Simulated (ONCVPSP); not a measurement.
**Ra: pseudopotential generation**

- system: radium (Ra, Z = 88), core [Rn], reference valence 6d0.5 7s1.5, valence charge 2.
- method: ONCV potential, PBEsol, scalar-relativistic, made with ONCVPSP 4.0.1

**What the run reported**

```
 quantity                      value
  outcome        ended with an error
 hardware  1 CPU thread, shared host
wall time                     0.72 s
```

**What went wrong**

The generator stopped with the message “ERROR pspot: first pseudo wave function has node, program will stop”. In words: the optimised pseudo-wave of the first projector has a node, so the radial equation cannot be inverted for a potential. It was at work on the s channel when it stopped.

**Input file**
```
# ATOM AND REFERENCE CONFIGURATION
# atsym  z   nc   nv     iexc    psfile
  Ra 88.00   15    2  -116133      upf
#
#   n    l    f
    1    0    2.00
    2    0    2.00
    2    1    6.00
    3    0    2.00
    3    1    6.00
    3    2   10.00
    4    0    2.00
    4    1    6.00
    4    2   10.00
    4    3   14.00
    5    0    2.00
    5    1    6.00
    5    2   10.00
    6    0    2.00
    6    1    6.00
    6    2    0.50
    7    0    1.50
#
# PSEUDOPOTENTIAL AND OPTIMIZATION
# lmax
    3
#
#   l,   rc,      ep,       ncon, nbas, qcut
    0    3.95    0.00    4    8    2.10
    1    3.10    0.07    4    8    2.20
    2    3.25    0.00    4    7    3.40
    3    3.00    0.18    4    7    4.30
#
# LOCAL POTENTIAL
# lloc, lpopt,  rc(5),   dvloc0
    4    5    2.50    0.00
#
# VANDERBILT-KLEINMAN-BYLANDER PROJECTORs
# l, nproj, debl
    0    2    1.60
    1    3    3.90
    2    1    1.00
    3    2    3.40
#
# MODEL CORE CHARGE
# icmod, fcfact, rcfact
    0    0.00    0.00
#
# LOG DERIVATIVE ANALYSIS
# epsh1, epsh2, depsh
   -2.00    5.00    0.02
#
# OUTPUT GRID
# rlmax, drl
    6.00    0.01
#
# TEST CONFIGURATIONS
# ncnf
    4
# nvcnf
#   n    l    f
    2
    6    2    0.00
    7    0    2.00
#
    2
    6    2    0.00
    7    0    1.00
#
    2
    6    2    0.00
    7    0    1.50
#
    2
    6    2    1.00
    7    0    0.00
#
```

Launched with:
```bash
oncvpsp.x < Ra.dat > Ra.out
```

**The program's output (extracts)**
```
ONCVPSP  (Optimized Norm-Conservinng Vanderbilt PSeudopotential)
scalar-relativistic version 4.0.1

#   n    l    f        energy (Ha)
    1    0    2.00    -3.8296295E+03
    2    0    2.00    -7.0379749E+02
    2    1    6.00    -5.9278444E+02
    3    0    2.00    -1.7456590E+02
    3    1    6.00    -1.4339669E+02
    3    2   10.00    -1.1455768E+02
    4    0    2.00    -4.2806574E+01
    4    1    6.00    -3.2612715E+01
    4    2   10.00    -2.1749949E+01
    4    3   14.00    -1.0006249E+01
    5    0    2.00    -8.9000823E+00
    5    1    6.00    -5.8543617E+00
    5    2   10.00    -2.5327979E+00
    6    0    2.00    -1.2775050E+00
    6    1    6.00    -6.0163140E-01
    6    2    0.50    -4.4619847E-02
    7    0    1.50    -1.1801686E-01

Reference configufation results
  iterations    23
  all-electron total energy (Ha)   -2.49679684D+04

Begin loop to  construct optimized pseudo wave functions
and semi-local pseudopoentials for all angular momenta

   Wellstate for l =  0  n = 10
     eigenvalue =   1.4820
     asymptotic potential =   1.9820
     half-point radius =  7.5245

Calculating optimized projector #   1

 for l=   0

    Fraction of norm inside rc  0.335606
    Optimizing pswf for qcut=   2.10 a_B^-1,  ecut=   2.20 Ha
    Residual kinetic energy error=  9.28D-06 Ha
 ERROR pspot:  first pseudo wave function has node,          program will stop
 ERROR pspot: try changing psp parameters for this l
```

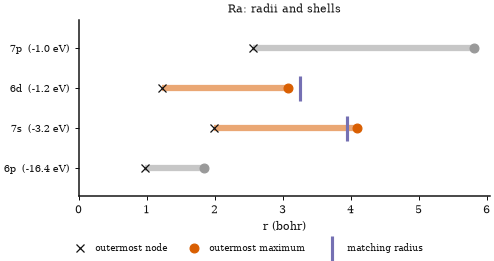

Outer shells of the all-electron reference atom: each bar runs from the outermost node (or the nucleus) to the outermost maximum of u(r); the tick is the radius chosen for the pseudo-wave. Shells without a tick have no pseudo-wave of their own. Levels, nodes and maxima are from ld1.x, scalar-relativistic.

- Radii against the shells: 7s: 3.95 bohr, between node and maximum; 6d: 3.25 bohr, outside the maximum.
